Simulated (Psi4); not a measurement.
# CH4FSi (SMILES [CH2][SiH2]F) at UPBE/cc-pVTZ

What is the vertical ionisation energy of CH4FSi at UPBE/cc-pVTZ? 

The calculation is run with Psi4 1.11.

## (1) The molecule

CH4FSi: 7 atoms, total charge 0, spin state doublet. SMILES: `[CH2][SiH2]F`. Geometry: relaxed at PBE0-D4/def2-TZVP. This is one conformer, not always the lowest.

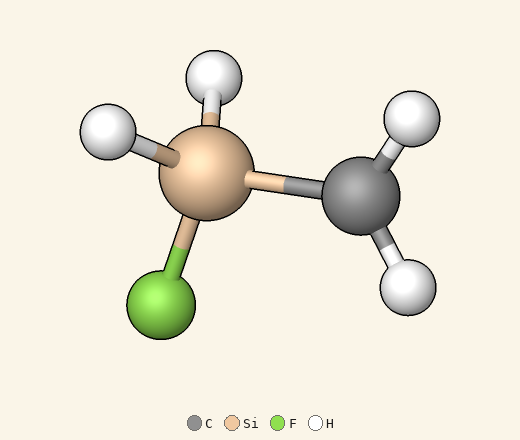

The structure, seen from a chosen angle (carbon grey, silicon light orange, fluorine green, hydrogen white).

## (2) A single-point energy at UPBE/cc-pVTZ

Contents of ch4fsi.in:

```
memory 1600 mb

molecule m {
  0 2
  C     -1.64765221     0.53120201    -1.16369335
  Si     1.11229280    -0.29725392     0.74171750
  F      1.23323527    -3.30607586     1.04029423
  H     -2.90261933    -0.88061237    -1.96248058
  H     -2.14672888     2.47686403    -1.58340152
  H      0.96357135     0.81371607     3.31703627
  H      3.50355224     0.53384763    -0.47564407
  units au
  symmetry c1
}

set {
  basis                cc-pVTZ
  reference            uks
  puream               true
  scf_type             pk
  dft_radial_points    99
  dft_spherical_points 590
  maxiter              100
}

energy("pbe")
```

Launch:

```
$ psi4 -n 1 ch4fsi.in ch4fsi.out
```

ch4fsi.out:

```text
[...]
  Running in c1 symmetry.
[...]
  Nuclear repulsion =  107.849747826140572
[...]
  Multiplicity = 2
[...]
  Nalpha       = 17
  Nbeta        = 16
[...]
    Number of basis functions: 150
[...]
   @UKS iter   1:  -429.30578966153706   -2.28453e-01   5.28587e-03 ADIIS/DIIS
[...]
   @UKS iter   9:  -429.59851793260759   -5.64328e-08   5.25313e-07 DIIS
[...]
   @S^2 Observed:                7.534647849E-01
[...]
    Orbital Energies [Eh]
    ---------------------
    Alpha Occupied:
       1A    -65.454525     2A    -24.243290     3A     -9.910480
       4A     -5.081351     5A     -3.494732     6A     -3.490891
       7A     -3.490544     8A     -1.079466     9A     -0.634796
      10A     -0.489649    11A     -0.407361    12A     -0.386572
      13A     -0.384894    14A     -0.371776    15A     -0.308287
      16A     -0.304230    17A     -0.214738
    Alpha Virtual:
      18A     -0.018225    19A      0.019706    20A      0.046462
      21A      0.068148    22A      0.082449    23A      0.084553
      24A      0.171143    25A      0.188634    26A      0.206511
[...]
  @UKS Final Energy:  -429.59851793260759
   => Energetics <=
    Nuclear Repulsion Energy =            107.8497478261405718
    One-Electron Energy =                -808.6809730924671840
    Two-Electron Energy =                 309.2215382292444019
    DFT Exchange-Correlation Energy =     -37.9888308955254175
    Empirical Dispersion Energy =           0.0000000000000000
    VV10 Nonlocal Energy =                  0.0000000000000000
    Total Energy =                       -429.5985179326075922
  UHF NO Occupations:
  HONO-2 :   15  A 1.9997694
  HONO-1 :   16  A 1.9988538
[...]
 Multipole Moments:
 ------------------------------------------------------------------------------------
     Multipole            Electronic (a.u.)      Nuclear  (a.u.)        Total (a.u.)
 ------------------------------------------------------------------------------------
 L = 1.  Multiply by 2.5417464519 to convert [e a0] to [Debye]
 Dipole X            :          1.4551251           -1.7037847           -0.2486595
 Dipole Y            :         -4.0767264            4.5750282            0.4983018
 Dipole Z            :          1.2706610           -1.4740758           -0.2034148
 Magnitude           :                                                    0.5928860
[...]
```

Wall time 32 s (1 thread of AMD EPYC 9B45 (Zen 5), shared host); peak memory 1.5 GiB.

## (3) The singlet cation

Contents of job.inp:

```
memory 1600 mb

molecule mol {
  1 1
  C     -1.64765221     0.53120201    -1.16369335
  Si     1.11229280    -0.29725392     0.74171750
  F      1.23323527    -3.30607586     1.04029423
  H     -2.90261933    -0.88061237    -1.96248058
  H     -2.14672888     2.47686403    -1.58340152
  H      0.96357135     0.81371607     3.31703627
  H      3.50355224     0.53384763    -0.47564407
  units au
  symmetry c1
}

set {
  basis                cc-pVTZ
  puream               true
  scf_type             pk
  dft_radial_points    99
  dft_spherical_points 590
}

e, wfn = energy('pbe', return_wfn=True)
print_variables()
```

Launch:

```
$ psi4 -n 1 job.inp job.out
```

job.out:

```text
[...]
  Running in c1 symmetry.
[...]
  Nuclear repulsion =  107.849747826140572
[...]
  Multiplicity = 1
[...]
  Nalpha       = 16
  Nbeta        = 16
[...]
    Number of basis functions: 150
[...]
   @RKS iter   1:  -429.14521705488596   -6.78807e-02   3.58778e-03 ADIIS/DIIS
[...]
   @RKS iter   9:  -429.25078408562842   -2.02339e-07   7.19204e-07 DIIS
[...]
    Orbital Energies [Eh]
    ---------------------
    Doubly Occupied:
       1A    -65.704202     2A    -24.455697     3A    -10.250361
       4A     -5.332031     5A     -3.744019     6A     -3.742451
       7A     -3.741690     8A     -1.288456     9A     -0.916774
      10A     -0.732327    11A     -0.675975    12A     -0.622922
      13A     -0.604085    14A     -0.602992    15A     -0.550652
      16A     -0.535682
[...]
  @RKS Final Energy:  -429.25078408562842
   => Energetics <=
    Nuclear Repulsion Energy =            107.8497478261405718
    One-Electron Energy =                -800.4261363510991032
    Two-Electron Energy =                 300.9757698480291310
    DFT Exchange-Correlation Energy =     -37.6501654086991024
    Empirical Dispersion Energy =           0.0000000000000000
    VV10 Nonlocal Energy =                  0.0000000000000000
    Total Energy =                       -429.2507840856284247
[...]
 Multipole Moments:
 ------------------------------------------------------------------------------------
     Multipole            Electronic (a.u.)      Nuclear  (a.u.)        Total (a.u.)
 ------------------------------------------------------------------------------------
 L = 1.  Multiply by 2.5417464519 to convert [e a0] to [Debye]
 Dipole X            :          0.7112738           -1.7037847           -0.9925109
 Dipole Y            :         -2.7843464            4.5750282            1.7906818
 Dipole Z            :          0.6754200           -1.4740758           -0.7986559
 Magnitude           :                                                    2.1976056
[...]
```

Run time: 23 s. Hardware: 1 thread of AMD EPYC 9B45 (Zen 5), shared host; peak memory 1.5 GiB.

## (4) Results

At UPBE/cc-pVTZ:

```
                                          quantity          value
                      doublet CH4FSi: total energy  -429.59852 Eh
                     doublet CH4FSi: dipole moment         1.51 D
doublet CH4FSi: HOMO energy (highest over α and β)       -5.84 eV
 doublet CH4FSi: LUMO energy (lowest over α and β)       -3.74 eV
                              doublet CH4FSi: ⟨S²⟩          0.753
                      singlet cation: total energy  -429.25078 Eh
                       singlet cation: HOMO energy      -14.58 eV
                       singlet cation: LUMO energy      -12.85 eV
                     singlet cation: HOMO–LUMO gap        1.73 eV
vertical ionisation energy (to the singlet cation)       9.462 eV
```

What this shows: Removing an electron at fixed nuclei costs 9.46 eV (218 kcal/mol). Only the singlet of the ionised species was computed; a triplet could lie lower.
